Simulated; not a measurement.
# Electron bands of alpha-In₂S₃ ferroelectric layer monolayer

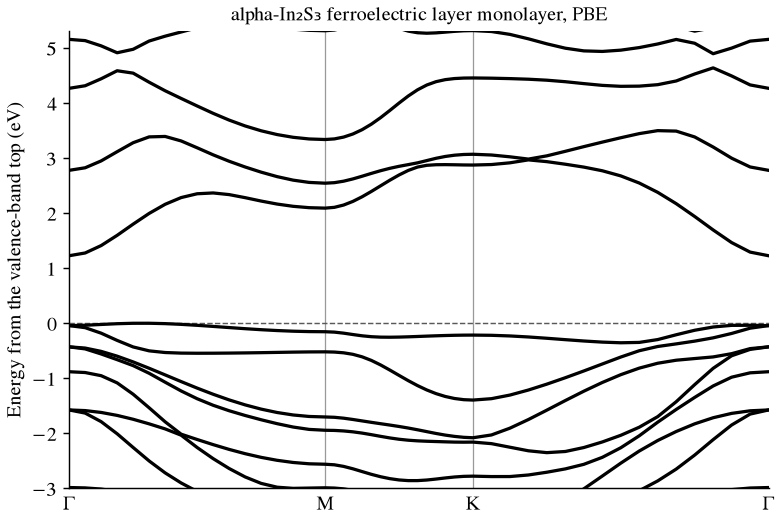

Alpha-In₂S₃ ferroelectric layer monolayer, with a = 3.882 Å in the plane. The plot shows bands calculated with the PBE functional (a plane-wave cutoff of 420 eV and 12 × 12 × 1 k-points). Zero is the top of the valence band.

Along this path the valence-band top lies between Γ and M (about 31 % of the way from Γ) and the conduction-band bottom at Γ. That makes an indirect gap of 1.23 eV. Vertical transitions start at 1.27 eV, at Γ. Gaps from PBE tend to fall short of measured ones, often by a third or more. Spin–orbit coupling is left out.

Cost of the run (SCF, bands and DOS, PBE-D3(BJ), In2S3, 5 atoms, k-mesh 12×12×1, cutoff 420 eV): 18 s of wall time on 2 threads of Arm Neoverse V2, shared host.
